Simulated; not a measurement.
## Run report: AlH₃OF, molecular dynamics (part 1 of 3)

AlH₃OF, multiplicity 2, computed with UKS B3LYP/def2-SVP.

It belongs to a series of runs on one base structure; here: dynamics from the highest image of the converged band. Figures and captions count atoms from 1; the log counts them from 0 in places.

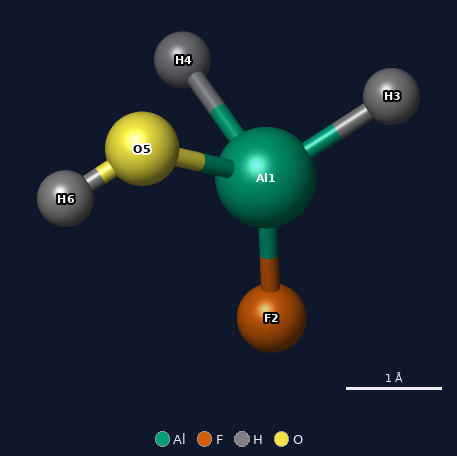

*The starting structure (ball-and-stick view, seen at a tilt; atoms are numbered from 1 in the order of the input). Sticks mark near contacts.*

Bond lengths as drawn: Al–F 1.67 Å, Al–H 1.59 to 1.82 Å, Al–O 1.73 Å and H–O 0.97 Å.

## The input
```yaml
crystal:
  periodic: [false, false, false]
  atoms:
    - { symbol: Al, position_ang: [0.234981, -0.346272, 0.943067] }
    - { symbol: F, position_ang: [0.053805, -2.006643, 0.973524] }
    - { symbol: H, position_ang: [1.202114, 0.322259, -0.12046] }
    - { symbol: H, position_ang: [-1.277455, 0.470952, 0.346738] }
    - { symbol: O, position_ang: [-0.120915, 0.55081, 2.376878] }
    - { symbol: H, position_ang: [-0.60693, 0.207795, 3.137356] }
magnetization:
  spin_polarized: true
  initial_magnetization: 1
basis:
  gaussian: { orbitals: def2-SVP }
hamiltonian:
  xc: b3lyp
md:
  timestep: 0.5
  n_steps: 200
  ensemble: nve
  temperature: 300.0
  initial_velocities: maxwell_boltzmann
  seed: 7981
```

Machine: 1 thread of Arm Neoverse V1, 24 GiB of memory available, shared host.

Launched with:
```bash
dft run input.yaml --threads 1 --pin off --max-ram 2048MiB --backend cpu --events-out ev --progress --plain --runs-dir out
```

## What the program printed
```
Engine: dft, aarch64-unknown-linux-gnu
Functional definition: B3LYP
  parameter a0 = 0.2
  parameter ax = 0.72
  parameter ac = 0.81
  exchange = (1 - a0 - ax)*slater_x + ax*b88_x + a0*exact_x
  correlation = (1 - ac)*vwn_rpa_c + ac*lyp_c
606 factors; integrals over basis functions are off by at most 3.5e-4 eV
mean field evaluation 1: about -11398.2515 eV, gradient 4.5e1 eV
mean field evaluation 2: about -11370.0065 eV, gradient 9.1e1 eV
mean field evaluation 4: about -11405.0127 eV, gradient 8.3e0 eV
mean field evaluation 8: about -11405.2355 eV, gradient 8.5e-2 eV
mean field evaluation 16: about -11405.2355 eV, gradient 2.9e-5 eV
mean field -11405.23553302 eV, -419.1346750924 hartree, gradient 2.9e-5 eV, S^2 0.756938; 0 other end points of the search recorded, 0 dependent functions left out
the calculation of the forces begins
reference -11405.23575648 eV, -419.1346833041 hartree; 17, 16 occupied and 44, 45 virtual orbitals, 606 factors
md step     0: t =     0.00 fs  T =   300.0 K  F+E_penalty+E_count = -11405.23553302 eV  E_kin = 0.155112 eV  conserved = -11405.08042103 eV  (28 SCF iters)
these checks for a lower state are left out or cut short: starts, cluster_reference, orbital_swaps, neighbouring_geometries, increment
606 factors; integrals over basis functions are off by at most 3.5e-4 eV
mean field -11405.23508723 eV, -419.1346587097 hartree, gradient 7.3e-5 eV, S^2 0.756943; 0 other end points of the search recorded, 0 dependent functions left out
the calculation of the forces begins
reference -11405.23531060 eV, -419.1346669182 hartree; 17, 16 occupied and 44, 45 virtual orbitals, 606 factors
md step     1: t =     0.50 fs  T =   299.1 K  F+E_penalty+E_count = -11405.23508723 eV  E_kin = 0.154666 eV  conserved = -11405.08042133 eV  (29 SCF iters)
[... from here on the SCF iterations and repeated set-up lines of each step are left out, up to the last step ...]
md step     2: t =     1.00 fs  T =   296.2 K  F+E_penalty+E_count = -11405.23357665 eV  E_kin = 0.153155 eV  conserved = -11405.08042119 eV  (28 SCF iters)
md step     3: t =     1.50 fs  T =   291.3 K  F+E_penalty+E_count = -11405.23101599 eV  E_kin = 0.150597 eV  conserved = -11405.08041924 eV  (28 SCF iters)
md step     4: t =     2.00 fs  T =   284.4 K  F+E_penalty+E_count = -11405.22745328 eV  E_kin = 0.147039 eV  conserved = -11405.08041434 eV  (28 SCF iters)
md step     5: t =     2.50 fs  T =   275.8 K  F+E_penalty+E_count = -11405.22298481 eV  E_kin = 0.142579 eV  conserved = -11405.08040623 eV  (28 SCF iters)
md step     6: t =     3.00 fs  T =   265.7 K  F+E_penalty+E_count = -11405.21775612 eV  E_kin = 0.137360 eV  conserved = -11405.08039573 eV  (29 SCF iters)
md step     7: t =     3.50 fs  T =   254.5 K  F+E_penalty+E_count = -11405.21194651 eV  E_kin = 0.131562 eV  conserved = -11405.08038442 eV  (28 SCF iters)
md step     8: t =     4.00 fs  T =   242.5 K  F+E_penalty+E_count = -11405.20574233 eV  E_kin = 0.125368 eV  conserved = -11405.08037396 eV  (28 SCF iters)
md step     9: t =     4.50 fs  T =   230.0 K  F+E_penalty+E_count = -11405.19931005 eV  E_kin = 0.118945 eV  conserved = -11405.08036541 eV  (29 SCF iters)
md step    10: t =     5.00 fs  T =   217.4 K  F+E_penalty+E_count = -11405.19277985 eV  E_kin = 0.112421 eV  conserved = -11405.08035891 eV  (29 SCF iters)
md step    11: t =     5.50 fs  T =   204.8 K  F+E_penalty+E_count = -11405.18624547 eV  E_kin = 0.105892 eV  conserved = -11405.08035333 eV  (29 SCF iters)
md step    12: t =     6.00 fs  T =   192.3 K  F+E_penalty+E_count = -11405.17978031 eV  E_kin = 0.099433 eV  conserved = -11405.08034750 eV  (28 SCF iters)
md step    13: t =     6.50 fs  T =   180.1 K  F+E_penalty+E_count = -11405.17345875 eV  E_kin = 0.093118 eV  conserved = -11405.08034051 eV  (28 SCF iters)
md step    14: t =     7.00 fs  T =   168.3 K  F+E_penalty+E_count = -11405.16737222 eV  E_kin = 0.087040 eV  conserved = -11405.08033251 eV  (29 SCF iters)
md step    15: t =     7.50 fs  T =   157.3 K  F+E_penalty+E_count = -11405.16162927 eV  E_kin = 0.081305 eV  conserved = -11405.08032473 eV  (29 SCF iters)
md step    16: t =     8.00 fs  T =   147.0 K  F+E_penalty+E_count = -11405.15633802 eV  E_kin = 0.076019 eV  conserved = -11405.08031901 eV  (29 SCF iters)
md step    17: t =     8.50 fs  T =   137.8 K  F+E_penalty+E_count = -11405.15157892 eV  E_kin = 0.071262 eV  conserved = -11405.08031685 eV  (28 SCF iters)
md step    18: t =     9.00 fs  T =   129.7 K  F+E_penalty+E_count = -11405.14738217 eV  E_kin = 0.067064 eV  conserved = -11405.08031854 eV  (28 SCF iters)
md step    19: t =     9.50 fs  T =   122.6 K  F+E_penalty+E_count = -11405.14372270 eV  E_kin = 0.063400 eV  conserved = -11405.08032299 eV  (29 SCF iters)
md step    20: t =    10.00 fs  T =   116.4 K  F+E_penalty+E_count = -11405.14053562 eV  E_kin = 0.060208 eV  conserved = -11405.08032812 eV  (28 SCF iters)
md step    21: t =    10.50 fs  T =   111.0 K  F+E_penalty+E_count = -11405.13774521 eV  E_kin = 0.057413 eV  conserved = -11405.08033243 eV  (28 SCF iters)
md step    22: t =    11.00 fs  T =   106.3 K  F+E_penalty+E_count = -11405.13529026 eV  E_kin = 0.054955 eV  conserved = -11405.08033494 eV  (27 SCF iters)
md step    23: t =    11.50 fs  T =   102.1 K  F+E_penalty+E_count = -11405.13313618 eV  E_kin = 0.052800 eV  conserved = -11405.08033606 eV  (27 SCF iters)
md step    24: t =    12.00 fs  T =    98.5 K  F+E_penalty+E_count = -11405.13126776 eV  E_kin = 0.050931 eV  conserved = -11405.08033705 eV  (27 SCF iters)
md step    25: t =    12.50 fs  T =    95.4 K  F+E_penalty+E_count = -11405.12966969 eV  E_kin = 0.049331 eV  conserved = -11405.08033915 eV  (27 SCF iters)
md step    26: t =    13.00 fs  T =    92.8 K  F+E_penalty+E_count = -11405.12830718 eV  E_kin = 0.047964 eV  conserved = -11405.08034281 eV  (27 SCF iters)
md step    27: t =    13.50 fs  T =    90.5 K  F+E_penalty+E_count = -11405.12711872 eV  E_kin = 0.046771 eV  conserved = -11405.08034758 eV  (28 SCF iters)
md step    28: t =    14.00 fs  T =    88.3 K  F+E_penalty+E_count = -11405.12602538 eV  E_kin = 0.045673 eV  conserved = -11405.08035191 eV  (28 SCF iters)
md step    29: t =    14.50 fs  T =    86.3 K  F+E_penalty+E_count = -11405.12495462 eV  E_kin = 0.044600 eV  conserved = -11405.08035417 eV  (28 SCF iters)
md step    30: t =    15.00 fs  T =    84.2 K  F+E_penalty+E_count = -11405.12386629 eV  E_kin = 0.043513 eV  conserved = -11405.08035344 eV  (27 SCF iters)
md step    31: t =    15.50 fs  T =    82.0 K  F+E_penalty+E_count = -11405.12276761 eV  E_kin = 0.042418 eV  conserved = -11405.08034996 eV  (28 SCF iters)
md step    32: t =    16.00 fs  T =    80.0 K  F+E_penalty+E_count = -11405.12170873 eV  E_kin = 0.041363 eV  conserved = -11405.08034529 eV  (28 SCF iters)
md step    33: t =    16.50 fs  T =    78.2 K  F+E_penalty+E_count = -11405.12075915 eV  E_kin = 0.040418 eV  conserved = -11405.08034143 eV  (28 SCF iters)
md step    34: t =    17.00 fs  T =    76.7 K  F+E_penalty+E_count = -11405.11997731 eV  E_kin = 0.039638 eV  conserved = -11405.08033974 eV  (28 SCF iters)
md step    35: t =    17.50 fs  T =    75.5 K  F+E_penalty+E_count = -11405.11938932 eV  E_kin = 0.039049 eV  conserved = -11405.08034034 eV  (28 SCF iters)
md step    36: t =    18.00 fs  T =    74.7 K  F+E_penalty+E_count = -11405.11898795 eV  E_kin = 0.038646 eV  conserved = -11405.08034180 eV  (27 SCF iters)
md step    37: t =    18.50 fs  T =    74.3 K  F+E_penalty+E_count = -11405.11875245 eV  E_kin = 0.038410 eV  conserved = -11405.08034253 eV  (27 SCF iters)
md step    38: t =    19.00 fs  T =    74.1 K  F+E_penalty+E_count = -11405.11867556 eV  E_kin = 0.038335 eV  conserved = -11405.08034095 eV  (26 SCF iters)
md step    39: t =    19.50 fs  T =    74.4 K  F+E_penalty+E_count = -11405.11878426 eV  E_kin = 0.038447 eV  conserved = -11405.08033710 eV  (27 SCF iters)
md step    40: t =    20.00 fs  T =    75.1 K  F+E_penalty+E_count = -11405.11914073 eV  E_kin = 0.038809 eV  conserved = -11405.08033210 eV  (27 SCF iters)
md step    41: t =    20.50 fs  T =    76.4 K  F+E_penalty+E_count = -11405.11982500 eV  E_kin = 0.039497 eV  conserved = -11405.08032766 eV  (28 SCF iters)
md step    42: t =    21.00 fs  T =    78.5 K  F+E_penalty+E_count = -11405.12090808 eV  E_kin = 0.040583 eV  conserved = -11405.08032523 eV  (27 SCF iters)
md step    43: t =    21.50 fs  T =    81.4 K  F+E_penalty+E_count = -11405.12242931 eV  E_kin = 0.042104 eV  conserved = -11405.08032527 eV  (27 SCF iters)
md step    44: t =    22.00 fs  T =    85.2 K  F+E_penalty+E_count = -11405.12438857 eV  E_kin = 0.044061 eV  conserved = -11405.08032711 eV  (26 SCF iters)
md step    45: t =    22.50 fs  T =    89.8 K  F+E_penalty+E_count = -11405.12675643 eV  E_kin = 0.046427 eV  conserved = -11405.08032934 eV  (26 SCF iters)
md step    46: t =    23.00 fs  T =    95.1 K  F+E_penalty+E_count = -11405.12949621 eV  E_kin = 0.049166 eV  conserved = -11405.08033059 eV  (27 SCF iters)
md step    47: t =    23.50 fs  T =   101.1 K  F+E_penalty+E_count = -11405.13258553 eV  E_kin = 0.052255 eV  conserved = -11405.08033020 eV  (27 SCF iters)
md step    48: t =    24.00 fs  T =   107.7 K  F+E_penalty+E_count = -11405.13602579 eV  E_kin = 0.055697 eV  conserved = -11405.08032887 eV  (27 SCF iters)
md step    49: t =    24.50 fs  T =   115.1 K  F+E_penalty+E_count = -11405.13983269 eV  E_kin = 0.059505 eV  conserved = -11405.08032818 eV  (27 SCF iters)
md step    50: t =    25.00 fs  T =   123.2 K  F+E_penalty+E_count = -11405.14401261 eV  E_kin = 0.063683 eV  conserved = -11405.08032982 eV  (26 SCF iters)
md step    51: t =    25.50 fs  T =   131.9 K  F+E_penalty+E_count = -11405.14853779 eV  E_kin = 0.068203 eV  conserved = -11405.08033461 eV  (26 SCF iters)
md step    52: t =    26.00 fs  T =   141.2 K  F+E_penalty+E_count = -11405.15333464 eV  E_kin = 0.072993 eV  conserved = -11405.08034200 eV  (26 SCF iters)
md step    53: t =    26.50 fs  T =   150.7 K  F+E_penalty+E_count = -11405.15829280 eV  E_kin = 0.077942 eV  conserved = -11405.08035033 eV  (26 SCF iters)
md step    54: t =    27.00 fs  T =   160.4 K  F+E_penalty+E_count = -11405.16329060 eV  E_kin = 0.082933 eV  conserved = -11405.08035771 eV  (26 SCF iters)
md step    55: t =    27.50 fs  T =   169.9 K  F+E_penalty+E_count = -11405.16822376 eV  E_kin = 0.087861 eV  conserved = -11405.08036297 eV  (25 SCF iters)
md step    56: t =    28.00 fs  T =   179.2 K  F+E_penalty+E_count = -11405.17302256 eV  E_kin = 0.092657 eV  conserved = -11405.08036594 eV  (28 SCF iters)
md step    57: t =    28.50 fs  T =   188.2 K  F+E_penalty+E_count = -11405.17765087 eV  E_kin = 0.097283 eV  conserved = -11405.08036807 eV  (29 SCF iters)
md step    58: t =    29.00 fs  T =   196.7 K  F+E_penalty+E_count = -11405.18208706 eV  E_kin = 0.101716 eV  conserved = -11405.08037062 eV  (29 SCF iters)
md step    59: t =    29.50 fs  T =   204.9 K  F+E_penalty+E_count = -11405.18630078 eV  E_kin = 0.105926 eV  conserved = -11405.08037461 eV  (29 SCF iters)
md step    60: t =    30.00 fs  T =   212.5 K  F+E_penalty+E_count = -11405.19023573 eV  E_kin = 0.109856 eV  conserved = -11405.08038009 eV  (29 SCF iters)
md step    61: t =    30.50 fs  T =   219.4 K  F+E_penalty+E_count = -11405.19380804 eV  E_kin = 0.113422 eV  conserved = -11405.08038608 eV  (29 SCF iters)
md step    62: t =    31.00 fs  T =   225.4 K  F+E_penalty+E_count = -11405.19692138 eV  E_kin = 0.116530 eV  conserved = -11405.08039101 eV  (28 SCF iters)
md step    63: t =    31.50 fs  T =   230.3 K  F+E_penalty+E_count = -11405.19949192 eV  E_kin = 0.119098 eV  conserved = -11405.08039348 eV  (29 SCF iters)
md step    64: t =    32.00 fs  T =   234.2 K  F+E_penalty+E_count = -11405.20147166 eV  E_kin = 0.121079 eV  conserved = -11405.08039284 eV  (29 SCF iters)
md step    65: t =    32.50 fs  T =   236.9 K  F+E_penalty+E_count = -11405.20285985 eV  E_kin = 0.122470 eV  conserved = -11405.08038982 eV  (28 SCF iters)
md step    66: t =    33.00 fs  T =   238.5 K  F+E_penalty+E_count = -11405.20369647 eV  E_kin = 0.123311 eV  conserved = -11405.08038572 eV  (28 SCF iters)
md step    67: t =    33.50 fs  T =   239.2 K  F+E_penalty+E_count = -11405.20404354 eV  E_kin = 0.123661 eV  conserved = -11405.08038210 eV  (29 SCF iters)
md step    68: t =    34.00 fs  T =   239.0 K  F+E_penalty+E_count = -11405.20396399 eV  E_kin = 0.123584 eV  conserved = -11405.08037989 eV  (29 SCF iters)
md step    69: t =    34.50 fs  T =   238.1 K  F+E_penalty+E_count = -11405.20350950 eV  E_kin = 0.123131 eV  conserved = -11405.08037859 eV  (29 SCF iters)
md step    70: t =    35.00 fs  T =   236.6 K  F+E_penalty+E_count = -11405.20272457 eV  E_kin = 0.122347 eV  conserved = -11405.08037733 eV  (29 SCF iters)
md step    71: t =    35.50 fs  T =   234.6 K  F+E_penalty+E_count = -11405.20166012 eV  E_kin = 0.121285 eV  conserved = -11405.08037499 eV  (29 SCF iters)
md step    72: t =    36.00 fs  T =   232.1 K  F+E_penalty+E_count = -11405.20038800 eV  E_kin = 0.120017 eV  conserved = -11405.08037117 eV  (29 SCF iters)
md step    73: t =    36.50 fs  T =   229.5 K  F+E_penalty+E_count = -11405.19900435 eV  E_kin = 0.118638 eV  conserved = -11405.08036645 eV  (28 SCF iters)
md step    74: t =    37.00 fs  T =   226.8 K  F+E_penalty+E_count = -11405.19761706 eV  E_kin = 0.117255 eV  conserved = -11405.08036226 eV  (28 SCF iters)
md step    75: t =    37.50 fs  T =   224.3 K  F+E_penalty+E_count = -11405.19632053 eV  E_kin = 0.115960 eV  conserved = -11405.08036024 eV  (28 SCF iters)
md step    76: t =    38.00 fs  T =   222.0 K  F+E_penalty+E_count = -11405.19516780 eV  E_kin = 0.114806 eV  conserved = -11405.08036155 eV  (27 SCF iters)
md step    77: t =    38.50 fs  T =   220.1 K  F+E_penalty+E_count = -11405.19415124 eV  E_kin = 0.113785 eV  conserved = -11405.08036629 eV  (28 SCF iters)
md step    78: t =    39.00 fs  T =   218.2 K  F+E_penalty+E_count = -11405.19320019 eV  E_kin = 0.112827 eV  conserved = -11405.08037350 eV  (28 SCF iters)
md step    79: t =    39.50 fs  T =   216.3 K  F+E_penalty+E_count = -11405.19219680 eV  E_kin = 0.111815 eV  conserved = -11405.08038144 eV  (28 SCF iters)
md step    80: t =    40.00 fs  T =   213.9 K  F+E_penalty+E_count = -11405.19100477 eV  E_kin = 0.110616 eV  conserved = -11405.08038827 eV  (28 SCF iters)
md step    81: t =    40.50 fs  T =   211.0 K  F+E_penalty+E_count = -11405.18950042 eV  E_kin = 0.109108 eV  conserved = -11405.08039256 eV  (29 SCF iters)
md step    82: t =    41.00 fs  T =   207.3 K  F+E_penalty+E_count = -11405.18759616 eV  E_kin = 0.107202 eV  conserved = -11405.08039434 eV  (27 SCF iters)
md step    83: t =    41.50 fs  T =   202.8 K  F+E_penalty+E_count = -11405.18524690 eV  E_kin = 0.104853 eV  conserved = -11405.08039409 eV  (28 SCF iters)
md step    84: t =    42.00 fs  T =   197.4 K  F+E_penalty+E_count = -11405.18244328 eV  E_kin = 0.102050 eV  conserved = -11405.08039296 eV  (28 SCF iters)
md step    85: t =    42.50 fs  T =   191.1 K  F+E_penalty+E_count = -11405.17919596 eV  E_kin = 0.098804 eV  conserved = -11405.08039179 eV  (28 SCF iters)
md step    86: t =    43.00 fs  T =   184.0 K  F+E_penalty+E_count = -11405.17552293 eV  E_kin = 0.095132 eV  conserved = -11405.08039068 eV  (28 SCF iters)
md step    87: t =    43.50 fs  T =   176.1 K  F+E_penalty+E_count = -11405.17144699 eV  E_kin = 0.091058 eV  conserved = -11405.08038897 eV  (28 SCF iters)
md step    88: t =    44.00 fs  T =   167.5 K  F+E_penalty+E_count = -11405.16700427 eV  E_kin = 0.086619 eV  conserved = -11405.08038565 eV  (28 SCF iters)
md step    89: t =    44.50 fs  T =   158.4 K  F+E_penalty+E_count = -11405.16225783 eV  E_kin = 0.081878 eV  conserved = -11405.08037998 eV  (28 SCF iters)
md step    90: t =    45.00 fs  T =   148.8 K  F+E_penalty+E_count = -11405.15730719 eV  E_kin = 0.076935 eV  conserved = -11405.08037194 eV  (26 SCF iters)
md step    91: t =    45.50 fs  T =   139.1 K  F+E_penalty+E_count = -11405.15228683 eV  E_kin = 0.071925 eV  conserved = -11405.08036223 eV  (27 SCF iters)
md step    92: t =    46.00 fs  T =   129.6 K  F+E_penalty+E_count = -11405.14735325 eV  E_kin = 0.067001 eV  conserved = -11405.08035239 eV  (27 SCF iters)
md step    93: t =    46.50 fs  T =   120.5 K  F+E_penalty+E_count = -11405.14266377 eV  E_kin = 0.062320 eV  conserved = -11405.08034355 eV  (26 SCF iters)
md step    94: t =    47.00 fs  T =   112.2 K  F+E_penalty+E_count = -11405.13835735 eV  E_kin = 0.058021 eV  conserved = -11405.08033645 eV  (27 SCF iters)
md step    95: t =    47.50 fs  T =   104.9 K  F+E_penalty+E_count = -11405.13454354 eV  E_kin = 0.054212 eV  conserved = -11405.08033106 eV  (28 SCF iters)
md step    96: t =    48.00 fs  T =    98.6 K  F+E_penalty+E_count = -11405.13130349 eV  E_kin = 0.050977 eV  conserved = -11405.08032668 eV  (27 SCF iters)
md step    97: t =    48.50 fs  T =    93.6 K  F+E_penalty+E_count = -11405.12870130 eV  E_kin = 0.048379 eV  conserved = -11405.08032239 eV  (27 SCF iters)
md step    98: t =    49.00 fs  T =    89.9 K  F+E_penalty+E_count = -11405.12679913 eV  E_kin = 0.046482 eV  conserved = -11405.08031756 eV  (27 SCF iters)
md step    99: t =    49.50 fs  T =    87.7 K  F+E_penalty+E_count = -11405.12566721 eV  E_kin = 0.045355 eV  conserved = -11405.08031231 eV  (27 SCF iters)
md step   100: t =    50.00 fs  T =    87.2 K  F+E_penalty+E_count = -11405.12538224 eV  E_kin = 0.045075 eV  conserved = -11405.08030761 eV  (27 SCF iters)
md step   101: t =    50.50 fs  T =    88.4 K  F+E_penalty+E_count = -11405.12601252 eV  E_kin = 0.045708 eV  conserved = -11405.08030493 eV  (26 SCF iters)
md step   102: t =    51.00 fs  T =    91.5 K  F+E_penalty+E_count = -11405.12759565 eV  E_kin = 0.047290 eV  conserved = -11405.08030562 eV  (27 SCF iters)
md step   103: t =    51.50 fs  T =    96.3 K  F+E_penalty+E_count = -11405.13011902 eV  E_kin = 0.049809 eV  conserved = -11405.08031011 eV  (26 SCF iters)
md step   104: t =    52.00 fs  T =   102.9 K  F+E_penalty+E_count = -11405.13351339 eV  E_kin = 0.053196 eV  conserved = -11405.08031773 eV  (27 SCF iters)
md step   105: t =    52.50 fs  T =   110.9 K  F+E_penalty+E_count = -11405.13766412 eV  E_kin = 0.057337 eV  conserved = -11405.08032691 eV  (26 SCF iters)
md step   106: t =    53.00 fs  T =   120.1 K  F+E_penalty+E_count = -11405.14243581 eV  E_kin = 0.062100 eV  conserved = -11405.08033582 eV  (26 SCF iters)
```

Cost: the B3LYP/def2-SVP dynamics run behind this (6 atoms in its input) took 7.8 min on one thread of Arm Neoverse V1. The machine was shared, and the program was a development build.
